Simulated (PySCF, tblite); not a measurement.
# C₇H₈BrNSi: geometry, infrared bands and NMR shifts

What infrared bands and NMR shifts should C₇H₈BrNSi (`Br[SiH2]/N=C\c1ccccc1`) show?

The runs use tblite 0.8.0 and PySCF 2.14.0, with density-fitted response routines of our own; the level of theory stands in each step. All values are computed, except where a source is named. Atoms count from 0, in the outputs and in this text.

### Step 1. The molecule as given

18 atoms, charge 0, multiplicity 1; geometry from: force field or distance geometry start.

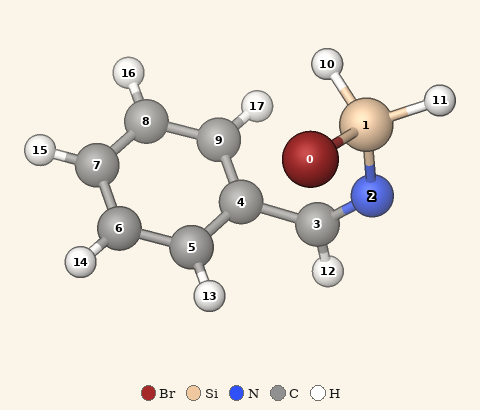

The starting geometry (bromine red, silicon light orange, nitrogen blue, carbon grey, hydrogen white), atoms numbered.

### Step 2. Optimising the geometry with GFN2-xTB

The job: settings as JSON, then the geometry in Å.

```
{"job": {"kind": "relax", "xc": "GFN2-xTB", "basis": "xTB"}, "charge": 0, "multiplicity": 1}
Br     3.042200    -1.376700     0.645600
Si     2.517600     0.674100     1.303100
N      2.075900     1.613600    -0.058400
C      0.983700     1.434400    -0.756700
C     -0.108600     0.460600    -0.524300
C     -0.263500    -0.590600    -1.438100
C     -1.304200    -1.491800    -1.264200
C     -2.191500    -1.329300    -0.194300
C     -2.046100    -0.269400     0.690600
C     -1.010200     0.640600     0.526100
H      1.404800     0.632800     2.288100
H      3.705100     1.287700     1.948300
H      0.842400     2.062600    -1.632800
H      0.442500    -0.719000    -2.262500
H     -1.428500    -2.318600    -1.947700
H     -3.015200    -2.040900    -0.052400
H     -2.753100    -0.138600     1.512800
H     -0.902200     1.474800     1.205100
```

Command:

```sh
$ OMP_NUM_THREADS=1 python probes_run.py task.json out
```

One launch serves the whole session: the jobs run in the order shown.

The log of the run:

```text
step      E/eV     max force
  0    -757.28509    3.257
  1    -757.35662    2.871
  2    -757.41615    0.461
  3    -757.43197    0.406
  4    -757.45191    0.378
  5    -757.45852    0.362
  6    -757.46975    0.256
  7    -757.47779    0.249
  8    -757.48842    0.302
  9    -757.49644    0.239
 10    -757.50214    0.184
 11    -757.50630    0.167
 12    -757.51049    0.273
 13    -757.51522    0.282
 14    -757.51912    0.166
 15    -757.52096    0.088
 16    -757.52181    0.073
 17    -757.52258    0.110
 18    -757.52346    0.105
 19    -757.52436    0.070
 20    -757.52526    0.079
 21    -757.52628    0.082
 22    -757.52747    0.096
 23    -757.52856    0.086
 24    -757.52926    0.056
 25    -757.52968    0.046
 26    -757.53007    0.066
 27    -757.53059    0.063
 28    -757.53113    0.056
 29    -757.53159    0.046
 30    -757.53199    0.043
 31    -757.53240    0.049
 32    -757.53282    0.045
 33    -757.53315    0.043
 34    -757.53341    0.038
 35    -757.53368    0.044
 36    -757.53407    0.057
 37    -757.53459    0.062
 38    -757.53514    0.050
 39    -757.53566    0.051
 40    -757.53622    0.060
 41    -757.53701    0.083
 42    -757.53821    0.099
 43    -757.53997    0.109
 44    -757.54232    0.115
 45    -757.54513    0.134
 46    -757.54825    0.124
 47    -757.55148    0.117
 48    -757.55468    0.136
 49    -757.55776    0.136
 50    -757.56032    0.120
 51    -757.56151    0.091
 52    -757.56199    0.147
 53    -757.56331    0.065
 54    -757.56396    0.058
 55    -757.56502    0.085
 56    -757.56598    0.116
 57    -757.56698    0.080
 58    -757.56784    0.074
 59    -757.56869    0.059
 60    -757.56971    0.066
 61    -757.57072    0.066
 62    -757.57175    0.084
 63    -757.57273    0.079
 64    -757.57373    0.067
 65    -757.57467    0.072
 66    -757.57549    0.062
 67    -757.57621    0.062
 68    -757.57695    0.068
 69    -757.57778    0.080
 70    -757.57873    0.065
 71    -757.57961    0.061
 72    -757.58047    0.066
 73    -757.58148    0.067
 74    -757.58282    0.092
 75    -757.58443    0.121
 76    -757.58642    0.126
 77    -757.58881    0.121
 78    -757.59231    0.197
 79    -757.59654    0.262
 80    -757.60287    0.160
 81    -757.60600    0.116
 82    -757.60766    0.108
 83    -757.60902    0.159
 84    -757.61061    0.162
 85    -757.61241    0.132
 86    -757.61402    0.080
 87    -757.61516    0.096
 88    -757.61682    0.092
 89    -757.61817    0.080
 90    -757.61932    0.083
 91    -757.62037    0.078
 92    -757.62149    0.084
 93    -757.62286    0.075
 94    -757.62432    0.077
 95    -757.62504    0.090
 96    -757.62594    0.069
 97    -757.62661    0.056
 98    -757.62795    0.064
 99    -757.62853    0.074
100    -757.62958    0.081
101    -757.63042    0.099
102    -757.63141    0.114
103    -757.63216    0.090
104    -757.63290    0.068
105    -757.63344    0.052
106    -757.63383    0.033
107    -757.63406    0.036
108    -757.63426    0.031
109    -757.63438    0.022
110    -757.63448    0.022
111    -757.63458    0.017
112    -757.63464    0.017
113    -757.63468    0.016
114    -757.63472    0.014
115    -757.63476    0.014
116    -757.63481    0.014
117    -757.63486    0.015
118    -757.63493    0.017
119    -757.63500    0.022
120    -757.63508    0.024
121    -757.63515    0.020
122    -757.63521    0.014
123    -757.63528    0.016
124    -757.63537    0.021
125    -757.63549    0.030
126    -757.63566    0.027
127    -757.63586    0.029
128    -757.63609    0.037
129    -757.63628    0.041
130    -757.63642    0.041
131    -757.63660    0.038
132    -757.63682    0.038
133    -757.63729    0.049
134    -757.63760    0.049
135    -757.63812    0.075
136    -757.63858    0.078
137    -757.63917    0.061
138    -757.63978    0.055
139    -757.63993    0.083
140    -757.64069    0.054
141    -757.64108    0.049
142    -757.64214    0.045
143    -757.64276    0.064
144    -757.64380    0.070
145    -757.64477    0.083
146    -757.64555    0.072
147    -757.64636    0.074
148    -757.64742    0.075
149    -757.64797    0.075
150    -757.64614    0.209
151    -757.64929    0.059
152    -757.64973    0.044
153    -757.65032    0.039
154    -757.65105    0.035
155    -757.65130    0.026
156    -757.65164    0.034
157    -757.65180    0.033
158    -757.65195    0.021
159    -757.65207    0.021
160    -757.65214    0.021
161    -757.65222    0.027
162    -757.65231    0.024
163    -757.65239    0.021
164    -757.65243    0.017
165    -757.65247    0.014
166    -757.65249    0.010
167    -757.65250    0.005
```

The steps of the relaxation: (not every step is listed)

```tsv
step	energy from step 0 (eV)	largest force (eV/Å)
0	0.0000	3.2567
1	-0.0715	2.8713
2	-0.1311	0.4609
3	-0.1469	0.4055
4	-0.1668	0.3781
5	-0.1734	0.3618
6	-0.1847	0.2564
7	-0.1927	0.2493
8	-0.2033	0.3025
23	-0.2435	0.0856
38	-0.2500	0.0500
53	-0.2782	0.0654
68	-0.2919	0.0680
83	-0.3239	0.1588
98	-0.3429	0.0636
113	-0.3496	0.0162
128	-0.3510	0.0370
143	-0.3577	0.0643
158	-0.3669	0.0214
162	-0.3672	0.0237
163	-0.3673	0.0212
164	-0.3673	0.0175
165	-0.3674	0.0139
166	-0.3674	0.0098
167	-0.3674	0.0054
```

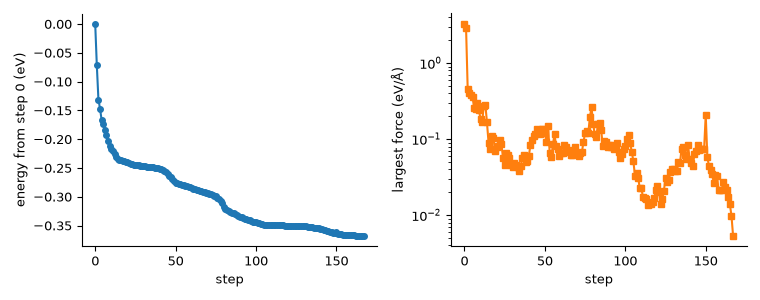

Energy and largest force along the relaxation.

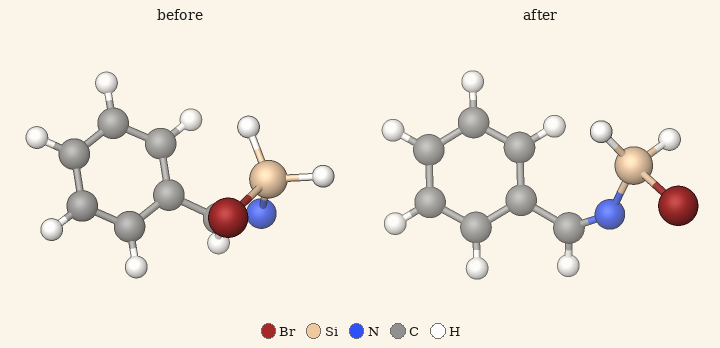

Before and after, at one scale.

Distances of close pairs at the start and the end, largest changes first:

```tsv
bond	before (Å)	after (Å)	change (Å)
N2–C3	1.309	1.256	-0.053
Si1–H11	1.484	1.452	-0.032
Si1–H10	1.487	1.458	-0.029
C3–C4	1.482	1.460	-0.022
C7–H15	1.098	1.080	-0.018
C6–C7	1.399	1.386	-0.013
C8–H16	1.092	1.080	-0.012
C5–H13	1.093	1.081	-0.012
```

The final coordinates are the input of the step that follows.

### Step 3. Vibrational analysis with GFN2-xTB

The job: settings as JSON, then the geometry in Å.

```
{"job": {"kind": "ir", "xc": "GFN2-xTB", "basis": "xTB"}, "charge": 0, "multiplicity": 1}
Br     4.603182     0.236442     1.596183
Si     2.473116     0.858537     1.618367
N      2.149486     1.076606    -0.036500
C      1.259539     0.807859    -0.880635
C     -0.037464     0.174553    -0.661126
C     -0.619632    -0.551976    -1.701494
C     -1.831580    -1.188039    -1.515733
C     -2.491675    -1.083358    -0.301135
C     -1.936795    -0.338500     0.727511
C     -0.715028     0.282343     0.552153
H      1.814103    -0.180920     2.399915
H      2.412225     2.176032     2.225993
H      1.478490     1.061128    -1.921711
H     -0.102780    -0.630184    -2.647166
H     -2.268236    -1.761392    -2.319724
H     -3.442300    -1.574767    -0.158499
H     -2.458826    -0.242054     1.667757
H     -0.294585     0.884007     1.344186
```

The log of the run:

```text
mode    cm-1     km/mol
  1      18.8      3.37
  2      44.6      3.26
  3      71.8      2.68
  4     119.6      2.24
  5     173.2      2.42
  6     221.0      5.02
  7     302.4      1.82
  8     368.1      0.51
  9     413.8     10.41
 10     438.0     18.44
 11     442.0     14.37
 12     513.1    112.20
 13     585.7      2.76
 14     612.8     46.38
 15     635.1     20.61
 16     666.8     17.93
 17     737.7    132.95
 18     745.1    146.14
 19     783.1    283.79
 20     796.6    247.16
 21     858.0    110.32
 22     871.6      7.29
 23     880.5      6.66
 24     910.6      4.87
 25     930.5      3.04
 26     934.7      0.68
 27     988.1      2.55
 28    1081.1      0.19
 29    1122.5      1.20
 30    1180.7      0.25
 31    1189.4     12.20
 32    1226.4     19.98
 33    1274.4      9.36
 34    1318.1      6.96
 35    1348.8      8.60
 36    1432.8      0.87
 37    1465.9     12.87
 38    1578.9      0.23
 39    1589.8     38.40
 40    1743.9    460.53
 41    2291.0    251.49
 42    2356.6    195.15
 43    2909.4     49.79
 44    3078.1      7.90
 45    3081.6      7.01
 46    3087.3     14.33
 47    3092.8     73.81
 48    3100.3     30.40
```

Which atoms move in the most intense modes:

```tsv
cm⁻¹	km/mol	atoms
513	112.2	H11 30 %, H10 23 %, Si1 14 %, N2 10 %
738	132.9	H10 28 %, H11 17 %
745	146.1	H11 25 %, H10 18 %
783	283.8	H10 57 %, H11 34 %
797	247.2	C3 34 %, Si1 21 %
1744	460.5	C3 49 %, N2 49 %
2291	251.5	H10 93 %
2357	195.2	H11 94 %
```

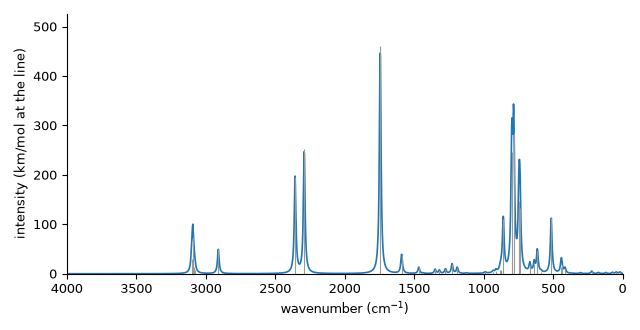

The infrared spectrum from these modes, unscaled. Lines are broadened to a width of 14 cm⁻¹ (Lorentzian).

### Step 4. Shielding tensors: PBE0/pcSseg-1

The job, as its differences from that of step 3:

```diff
@@ -1,2 +1,2 @@
-{"job": {"kind": "ir", "xc": "GFN2-xTB", "basis": "xTB"}, "charge": 0, "multiplicity": 1}
+{"job": {"kind": "nmr", "xc": "PBE0", "basis": "pcSseg-1"}, "charge": 0, "multiplicity": 1}
 Br     4.603182     0.236442     1.596183
```

Method: GIAO PBE0/pcSseg-1 NMR shielding, non-relativistic, gas phase.

The log of the run:

```text
coarse grid: 74904 points
cycle   1  E = -3188.8027510968  dE =  4.731e-01  |g| = 8.136e-01  |ddm| = 4.341e+00
cycle   2  E = -3188.7479474049  dE =  5.480e-02  |g| = 7.716e-01  |ddm| = 1.413e+00
cycle   3  E = -3188.8402788006  dE = -9.233e-02  |g| = 3.600e-01  |ddm| = 1.073e+00
cycle   4  E = -3188.8667603041  dE = -2.648e-02  |g| = 7.038e-02  |ddm| = 3.660e-01
cycle   5  E = -3188.8679333709  dE = -1.173e-03  |g| = 1.788e-02  |ddm| = 1.101e-01
cycle   6  E = -3188.8680028768  dE = -6.951e-05  |g| = 5.937e-03  |ddm| = 2.308e-02
cycle   7  E = -3188.8680111474  dE = -8.271e-06  |g| = 2.105e-03  |ddm| = 7.747e-03
final grid: 157424 points
cycle   8  E = -3188.8680242625  dE =  2.322e-06  |g| = 3.547e-03  |ddm| = 6.733e-03
cycle   9  E = -3188.8680161548  dE =  8.108e-06  |g| = 6.367e-03  |ddm| = 1.035e-02
cycle  10  E = -3188.8680278212  dE = -1.167e-05  |g| = 2.739e-04  |ddm| = 6.734e-03
cycle  11  E = -3188.8680278375  dE = -1.634e-08  |g| = 5.366e-05  |ddm| = 3.474e-04
cycle  12  E = -3188.8680278381  dE = -6.385e-10  |g| = 1.571e-05  |ddm| = 6.208e-05
converged SCF energy = -3188.8680278381

GIAO shielding tensors (ppm)
atom      isotropic    diamagn.    paramagn.     s11        s22        s33       span
  0 Br    2600.495    3124.118    -523.623   2192.076   2741.655   2867.754    675.678
  1 Si     381.374     877.947    -496.573    322.720    396.789    424.613    101.893
  2 N     -111.675     329.582    -441.257   -450.632   -126.081    241.689    692.321
  3 C        8.550     247.244    -238.694    -77.739     -6.961    110.351    188.090
  4 C       45.740     263.237    -217.497    -46.476     15.916    167.780    214.256
  5 C       49.641     250.309    -200.668    -53.355     26.395    175.882    229.237
  6 C       51.984     253.985    -202.001    -58.848     35.499    179.302    238.150
  7 C       48.928     254.158    -205.230    -63.363     32.163    177.985    241.349
  8 C       52.741     253.330    -200.589    -57.589     36.383    179.429    237.018
  9 C       55.104     254.135    -199.031    -49.780     35.251    179.841    229.621
 10 H       25.364      29.801      -4.437     19.281     25.423     31.387     12.106
 11 H       25.635      28.186      -2.551     21.229     24.384     31.291     10.062
 12 H       22.283      28.977      -6.694     18.451     23.304     25.093      6.643
 13 H       23.886      32.310      -8.424     20.728     23.371     27.559      6.832
 14 H       23.844      29.329      -5.485     20.485     24.312     26.733      6.248
 15 H       23.860      29.413      -5.553     20.588     24.198     26.794      6.205
 16 H       23.891      30.956      -7.065     20.239     24.032     27.401      7.163
 17 H       24.402      34.963     -10.561     20.643     23.394     29.170      8.527
```

It took 1.8 min on 1 thread of Arm Neoverse N1, shared host; peak memory 1.1 GiB.

Shifts follow as δ = σ(reference) − σ, with reference shieldings (ppm) from runs at the same level and on the same kind of geometry: 1H TMS 31.72, 13C TMS 186.9, 29Si TMS 349.2, 15N NH3 267.7, 79Br HBr 2622. The references are single molecules in the gas phase, so shifts against H2O, NH3, PH3, H3PO4 or CFCl3 are not on the usual liquid scales and can be off by tens of ppm. Atoms listed in one row are averaged.

```tsv
atoms	environment	σ (ppm)	δ (ppm)	δ scaled to CDCl3
C3	C=N carbon	8.6	178.4	172.2
C4	substituted aromatic carbon	45.7	141.2	135.9
C7	aromatic CH	48.9	138.0	132.8
C6, C8	aromatic CH	52.4	134.6	129.4
C5, C9	aromatic CH	52.4	134.6	129.4
H12	hydrogen on a C=N carbon	22.28	9.43	9.00
H15	hydrogen on an aromatic CH	23.86	7.86	7.51
H14, H16	hydrogen on an aromatic CH	23.87	7.85	7.51
H13, H17	hydrogen on an aromatic CH	24.14	7.57	7.24
H10, H11	hydrogen on a silicon bonded to Br, N	25.50	6.22	–
Br0	bromine bonded to Si	2600	22	–
Si1	silicon bonded to Br, N, 2 H	381.4	-32.2	–
N2	imine nitrogen	-111.7	379.4	–
```

The scaled column applies a straight-line fit of computed shieldings to shifts measured in CDCl3, with any fitted terms for Cl, Br or S neighbours (root-mean-square error 0.16 ppm for H, 1.9 ppm for C).

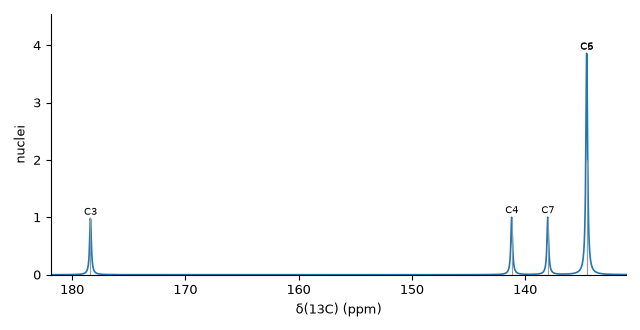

13C lines at the computed shifts, without couplings. Lines are broadened to a width of 0.18 ppm (Lorentzian).

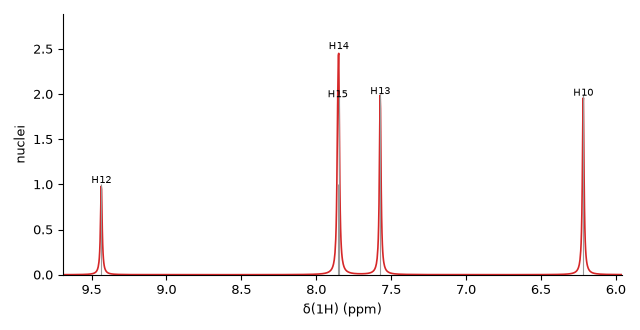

1H lines at the computed shifts, without couplings. Lines are broadened to a width of 0.01 ppm (Lorentzian).

The run also stored atomic charges by several schemes (e):

```tsv
atoms	Mulliken	IAO	Hirshfeld	ESP fit
Br0	-0.38	-0.28	-0.14	-0.17
Si1	0.76	0.83	0.34	0.26
N2	-0.57	-0.55	-0.24	-0.46
C3	0.31	0.08	0.07	0.26
C4	-0.29	-0.05	-0.01	0.31
C5, C9	-0.02	-0.14	-0.04	-0.39
C6, C8	-0.07	-0.15	-0.04	-0.01
C7	-0.06	-0.14	-0.03	-0.21
```

ESP fit charges:

Br0 -0.17; Si1 0.26; N2 -0.46; C3 0.26; C4 0.31; C5 -0.39; C6 -0.01; C7 -0.21; C8 -0.01; C9 -0.39; H10 -0.02; H11 -0.02; H12 0.01; H13 0.19; H14 0.13; H15 0.15; H16 0.13; H17 0.23

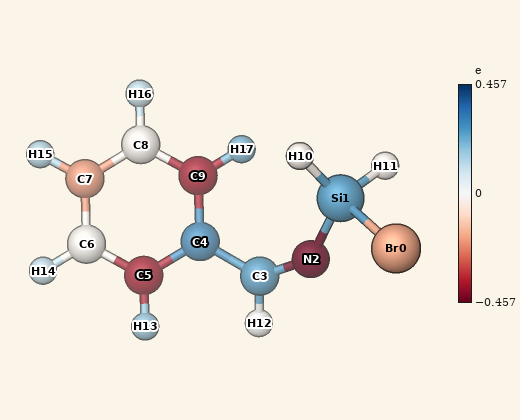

ESP fit charges, as colours on the atoms.

Mayer bond orders: Br0–Si1 0.92, Si1–N2 1.02, N2–C3 1.86, C3–C4 1.04, C4–C5 1.36, C5–C6 1.45, C6–C7 1.43, C7–C8 1.43, C8–C9 1.47, C9–C4 1.36.

Ring of atoms C4, C5, C6, C7, C8, C9: NICS(0) -8.4, NICS(1) -11.3, NICS(1)zz -28.4 ppm (means of both faces).

### Step 5. Outcome

| quantity | value |
| --- | --- |
| strongest single infrared mode (GFN2-xTB) | 1744 cm⁻¹, 461 km/mol |
| zero-point energy (GFN2-xTB) | 79.5 kcal/mol |
| 13C shifts against TMS (PBE0/pcSseg-1, means over atoms taken as alike) | 178.4, 141.2, 138.0, 134.6, 134.6 ppm |
| 1H shifts against TMS (PBE0/pcSseg-1, means over atoms taken as alike) | 9.43, 7.86, 7.85, 7.57, 6.22 ppm |
| 79Br shifts against HBr (PBE0/pcSseg-1) | 22 ppm |
| 29Si shifts against TMS (PBE0/pcSseg-1) | -32.2 ppm |
| 15N shifts against NH3 (PBE0/pcSseg-1) | 379.4 ppm |

Relaxing lowered the energy by 0.367 eV in 167 steps; the close pair that moved most is N2–C3, from 1.309 to 1.256 Å. No mode is imaginary among the 48: a minimum at this level. The strongest single mode, at 1744 cm⁻¹, moves mainly C3 and N2. Unscaled tight-binding wavenumbers are off by several per cent, some by more. Its intensities can rank the bands wrongly. NICS(1)zz of -28 ppm above the planar ring from C4 marks a diatropic (aromatic) ring current. Spin-orbit coupling is left out, which matters for shieldings and couplings at and beside the heavy atoms.
